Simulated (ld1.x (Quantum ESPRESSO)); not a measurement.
**Pseudopotential generation, with input and output: Zr**

- system: zirconium (Zr, Z = 40), core [Kr], reference valence 4d3 5s1 5p0, valence charge 4.
- method: ultrasoft potential, BLYP, scalar-relativistic, made with ld1.x (Quantum ESPRESSO) 7.5

**Input**
```
 &input
   title='Zr', zed=40., rel=1, dft='BLYP', iswitch=3,
   config='[Kr] 4d3 4f-2 5s1 5p0',
   nld=4, rlderiv=3.35, eminld=-2.0, emaxld=5.0, deld=0.02
 /
 &inputp
   pseudotype=3, tm=.true., lloc=-1, rcloc=2.95,
   nlcc=.false.,
   which_augfun='PSQ', rmatch_augfun_nc=.true.,
   file_pseudopw='Zr.UPF', file_wfcaegen='ae.wfc', file_wfcncgen='nc.wfc', file_beta='beta', file_chi='chi', file_wfcusgen='us.wfc'
 /
7
5S  1  0   1.00   0.00  2.05  2.55  0.0
5S  1  0   0.00   3.60  2.05  2.55  0.0
5P  2  1   0.00   0.00  2.35  3.10  0.0
5P  2  1   0.00   3.25  2.35  3.10  0.0
4D  3  2   3.00   0.00  2.50  2.80  0.0
4D  3  2   0.00   0.60  2.50  2.80  0.0
4F  4  3  -2.00  -0.05  2.50  2.90  0.0
 &test
   configts(1)='4d3 5s1 5p0'
 /
```

Hardware: 1 CPU thread, shared host.

Run as:
```bash
ld1.x < Zr.in > Zr.out
```

**Log**
```
     Program LD1 v.7.5

     !!!!!!!!!!!!!!!!!!! WARNING !!!!!!!!!!!!!!!!!!!!!!!
     Message from routine ld1_readin:
     US requires at least two energies per channel 4F
     !!!!!!!!!!!!!!!!!!!!!!!!!!!!!!!!!!!!!!!!!!!!!!!!!!!
     --------------------------- All-electron run ----------------------------

     Zr
     scalar relativistic calculation

     atomic number is 40.00
     dft =BLYP   lsd =0 sic =0 latt =0  beta=0.20 tr2=1.0E-14
     Exchange-correlation= BLYP
                           (   1   3   1   3   0   0   0)
     mesh =1225 r(mesh) = 100.59681 a.u. xmin = -7.00 dx = 0.01250
     1 Ry =  13.60569312 eV, c = 137.03599908

     n l     nl                  e(Ry)          e(Ha)          e(eV)
     1 0     1S 1( 2.00)     -1310.2303      -655.1152    -17826.5916
     2 0     2S 1( 2.00)      -181.3926       -90.6963     -2467.9716
     2 1     2P 1( 6.00)      -161.7615       -80.8807     -2200.8769
     3 0     3S 1( 2.00)       -29.5612       -14.7806      -402.2010
     3 1     3P 1( 6.00)       -23.1681       -11.5840      -315.2176
     4 0     4S 1( 2.00)        -3.8426        -1.9213       -52.2814
     4 1     4P 1( 6.00)        -2.2299        -1.1149       -30.3388
     3 2     3D 1(10.00)       -12.6687        -6.3344      -172.3670
     4 2     4D 1( 3.00)        -0.1624        -0.0812        -2.2098
     5 0     5S 1( 1.00)        -0.2771        -0.1386        -3.7706
     5 1     5P 1( 0.00)        -0.0809        -0.0404        -1.1001

     final scf error:  8.6E-15 reached in  33 iterations

     Etot =   -7197.998984 Ry,   -3598.999492 Ha,  -97933.765281 eV

     Ekin =    7401.451400 Ry,    3700.725700 Ha,  100701.876415 eV
     Encl =  -17336.448962 Ry,   -8668.224481 Ha, -235874.404424 eV
     Eh   =    2965.986314 Ry,    1482.993157 Ha,   40354.299590 eV
     Exc  =    -228.987736 Ry,    -114.493868 Ha,   -3115.536862 eV

     normalization and overlap integrals

     s(1S/1S) =  1.000000  <r> =   0.0371  <r2> =    0.0019  r(max) =   0.0241
     s(2S/2S) =  1.000000  <r> =   0.1626  <r2> =    0.0312  r(max) =   0.1368
     s(2P/2P) =  1.000000  <r> =   0.1417  <r2> =    0.0245  r(max) =   0.1093
     s(3S/3S) =  1.000000  <r> =   0.4586  <r2> =    0.2412  r(max) =   0.4060
     s(3P/3P) =  1.000000  <r> =   0.4623  <r2> =    0.2491  r(max) =   0.4010
     s(4S/4S) =  1.000000  <r> =   1.2157  <r2> =    1.6788  r(max) =   1.0764
     s(4P/4P) =  1.000000  <r> =   1.3783  <r2> =    2.1870  r(max) =   1.1748
     s(3D/3D) =  1.000000  <r> =   0.4527  <r2> =    0.2479  r(max) =   0.3451
     s(4D/4D) =  1.000000  <r> =   2.5348  <r2> =    8.3238  r(max) =   1.6464
     s(5S/5S) =  1.000000  <r> =   3.8914  <r2> =   17.4181  r(max) =   3.2337
     s(5P/5P) =  1.000000  <r> =   5.7198  <r2> =   38.6225  r(max) =   4.4755

     ------------------------ End of All-electron run ------------------------

     --------------------- Generating US pseudopotential ---------------------

      Generating local potential from pseudized AE potential:
      Matching radius rcloc =   2.9500

      Local pseudo, rcloc= 2.963 Estimated cut-off energy=     2.80 Ry
      Wfc-us  5S rcutus= 2.550  Estimated cut-off energy=    18.32 Ry
      Wfc-us  5S rcutus= 2.550  Estimated cut-off energy=    12.09 Ry
      Wfc-us  5P rcutus= 3.115  Estimated cut-off energy=     7.18 Ry
      Wfc-us  5P rcutus= 3.115  Estimated cut-off energy=    14.28 Ry
      Wfc-us  4D rcutus= 2.818  Estimated cut-off energy=    14.47 Ry
      Wfc-us  4D rcutus= 2.818  Estimated cut-off energy=    23.65 Ry
      Wfc-us  4F rcutus= 2.890  Estimated cut-off energy=    16.69 Ry

     Q pseudized with Bessel functions
     Expected ecutrho=      88.1065 due to l1=  3   l2=  3

       Warning: n=1, l=0 expected 0 nodes, found 1
       Setting wfc to zero for this iteration
       (This warning will only be printed once per wavefunction)

       Zero norm: self consistency problem; state:  2 (l=  0, j=0.0)

     ------------------- End of pseudopotential generation -------------------

     --------------------------- All-electron run ----------------------------

     Zr
     scalar relativistic calculation

     atomic number is 40.00
     dft =BLYP   lsd =0 sic =0 latt =0  beta=0.20 tr2=1.0E-14
     Exchange-correlation= BLYP
                           (   1   3   1   3   0   0   0)
     mesh =1225 r(mesh) = 100.59681 a.u. xmin = -7.00 dx = 0.01250
     1 Ry =  13.60569312 eV, c = 137.03599908

     n l     nl                  e(Ry)          e(Ha)          e(eV)
     1 0     1S 1( 2.00)     -1310.2303      -655.1152    -17826.5916
     2 0     2S 1( 2.00)      -181.3926       -90.6963     -2467.9716
     2 1     2P 1( 6.00)      -161.7615       -80.8807     -2200.8769
     3 0     3S 1( 2.00)       -29.5612       -14.7806      -402.2010
     3 1     3P 1( 6.00)       -23.1681       -11.5840      -315.2176
     4 0     4S 1( 2.00)        -3.8426        -1.9213       -52.2814
     4 1     4P 1( 6.00)        -2.2299        -1.1149       -30.3388
     3 2     3D 1(10.00)       -12.6687        -6.3344      -172.3670
     4 2     4D 1( 3.00)        -0.1624        -0.0812        -2.2098
     5 0     5S 1( 1.00)        -0.2771        -0.1386        -3.7706
     5 1     5P 1( 0.00)        -0.0809        -0.0404        -1.1001

     final scf error:  8.6E-15 reached in  33 iterations

     Etot =   -7197.998984 Ry,   -3598.999492 Ha,  -97933.765281 eV

     Ekin =    7401.451400 Ry,    3700.725700 Ha,  100701.876415 eV
     Encl =  -17336.448962 Ry,   -8668.224481 Ha, -235874.404424 eV
     Eh   =    2965.986314 Ry,    1482.993157 Ha,   40354.299590 eV
     Exc  =    -228.987736 Ry,    -114.493868 Ha,   -3115.536862 eV

     normalization and overlap integrals

     s(1S/1S) =  1.000000  <r> =   0.0371  <r2> =    0.0019  r(max) =   0.0241
     s(2S/2S) =  1.000000  <r> =   0.1626  <r2> =    0.0312  r(max) =   0.1368
     s(2P/2P) =  1.000000  <r> =   0.1417  <r2> =    0.0245  r(max) =   0.1093
     s(3S/3S) =  1.000000  <r> =   0.4586  <r2> =    0.2412  r(max) =   0.4060
     s(3P/3P) =  1.000000  <r> =   0.4623  <r2> =    0.2491  r(max) =   0.4010
     s(4S/4S) =  1.000000  <r> =   1.2157  <r2> =    1.6788  r(max) =   1.0764
     s(4P/4P) =  1.000000  <r> =   1.3783  <r2> =    2.1870  r(max) =   1.1748
     s(3D/3D) =  1.000000  <r> =   0.4527  <r2> =    0.2479  r(max) =   0.3451
     s(4D/4D) =  1.000000  <r> =   2.5348  <r2> =    8.3238  r(max) =   1.6464
     s(5S/5S) =  1.000000  <r> =   3.8914  <r2> =   17.4181  r(max) =   3.2337
     s(5P/5P) =  1.000000  <r> =   5.7198  <r2> =   38.6225  r(max) =   4.4755

     ------------------------ End of All-electron run ------------------------

     Computing logarithmic derivative in   3.33639
       Zero norm: self consistency problem; state:  2 (l=  0, j=0.0)
       Zero norm: self consistency problem; state:  2 (l=  0, j=0.0)
       Zero norm: self consistency problem; state:  2 (l=  0, j=0.0)
       Zero norm: self consistency problem; state:  2 (l=  0, j=0.0)
       Zero norm: self consistency problem; state:  2 (l=  0, j=0.0)
       Zero norm: self consistency problem; state:  2 (l=  0, j=0.0)
       Zero norm: self consistency problem; state:  2 (l=  0, j=0.0)
       Zero norm: self consistency problem; state:  2 (l=  0, j=0.0)
       Zero norm: self consistency problem; state:  2 (l=  0, j=0.0)
       Zero norm: self consistency problem; state:  2 (l=  0, j=0.0)
       Zero norm: self consistency problem; state:  2 (l=  0, j=0.0)
       Zero norm: self consistency problem; state:  2 (l=  0, j=0.0)
       Zero norm: self consistency problem; state:  2 (l=  0, j=0.0)
       Zero norm: self consistency problem; state:  2 (l=  0, j=0.0)
       Zero norm: self consistency problem; state:  2 (l=  0, j=0.0)
       Zero norm: self consistency problem; state:  2 (l=  0, j=0.0)
       Zero norm: self consistency problem; state:  2 (l=  0, j=0.0)
       Zero norm: self consistency problem; state:  2 (l=  0, j=0.0)
       Zero norm: self consistency problem; state:  2 (l=  0, j=0.0)
       Zero norm: self consistency problem; state:  2 (l=  0, j=0.0)
       Zero norm: self consistency problem; state:  2 (l=  0, j=0.0)
       Zero norm: self consistency problem; state:  2 (l=  0, j=0.0)
       Zero norm: self consistency problem; state:  2 (l=  0, j=0.0)
       Zero norm: self consistency problem; state:  2 (l=  0, j=0.0)
       Zero norm: self consistency problem; state:  2 (l=  0, j=0.0)
       Zero norm: self consistency problem; state:  2 (l=  0, j=0.0)
       Zero norm: self consistency problem; state:  2 (l=  0, j=0.0)
       Zero norm: self consistency problem; state:  2 (l=  0, j=0.0)
       Zero norm: self consistency problem; state:  2 (l=  0, j=0.0)
       Zero norm: self consistency problem; state:  2 (l=  0, j=0.0)
       Zero norm: self consistency problem; state:  2 (l=  0, j=0.0)
       Zero norm: self consistency problem; state:  2 (l=  0, j=0.0)
       Zero norm: self consistency problem; state:  2 (l=  0, j=0.0)
       Zero norm: self consistency problem; state:  2 (l=  0, j=0.0)
       Zero norm: self consistency problem; state:  2 (l=  0, j=0.0)
       Zero norm: self consistency problem; state:  2 (l=  0, j=0.0)
       Zero norm: self consistency problem; state:  2 (l=  0, j=0.0)
       Zero norm: self consistency problem; state:  2 (l=  0, j=0.0)
       Zero norm: self consistency problem; state:  2 (l=  0, j=0.0)
       Zero norm: self consistency problem; state:  2 (l=  0, j=0.0)
       Zero norm: self consistency problem; state:  2 (l=  0, j=0.0)
       Zero norm: self consistency problem; state:  2 (l=  0, j=0.0)
       Zero norm: self consistency problem; state:  2 (l=  0, j=0.0)
       Zero norm: self consistency problem; state:  2 (l=  0, j=0.0)
       Zero norm: self consistency problem; state:  2 (l=  0, j=0.0)

 %%%%%%%%%%%%%%%%%%%%%%%%%%%%%%%%%%%%%%%%%%%%%%%%%%%%%%%%%%%%%%%%%%%%%%%%%%%%%%
     Error in routine run_pseudo (1):
     Errors in PS-KS equation
 %%%%%%%%%%%%%%%%%%%%%%%%%%%%%%%%%%%%%%%%%%%%%%%%%%%%%%%%%%%%%%%%%%%%%%%%%%%%%%

     stopping ...
```

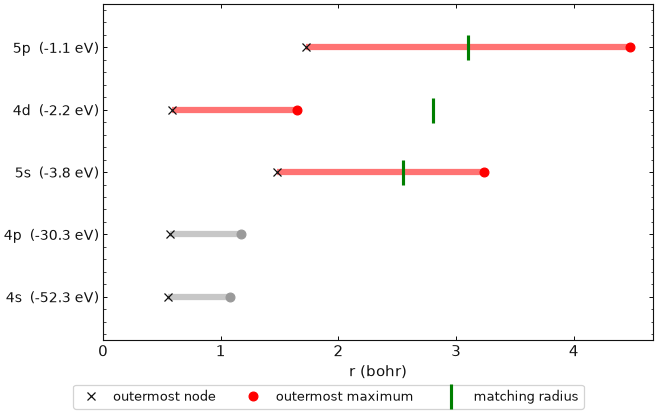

Fig. 1: Outer shells of the all-electron reference atom: each bar runs from the outermost node (or the nucleus) to the outermost maximum of u(r); the tick is the radius chosen for the pseudo-wave. Shells without a tick have no pseudo-wave of their own. Levels, nodes and maxima are from ld1.x, scalar-relativistic.

- Radii against the shells: 5s: 2.55 bohr, between node and maximum; 4d: 2.80 bohr, outside the maximum; 5p: 3.10 bohr, between node and maximum.

**Outcome**

| quantity | value |
| --- | --- |
| outcome | ended with an error |
| wall time | 0.78 s |

**What went wrong**

The generator stopped with the message “run_pseudo: Errors in PS-KS equation”. In words: the pseudo-atom solver did not find the valence states with the expected number of nodes, which is the usual sign of a ghost state.
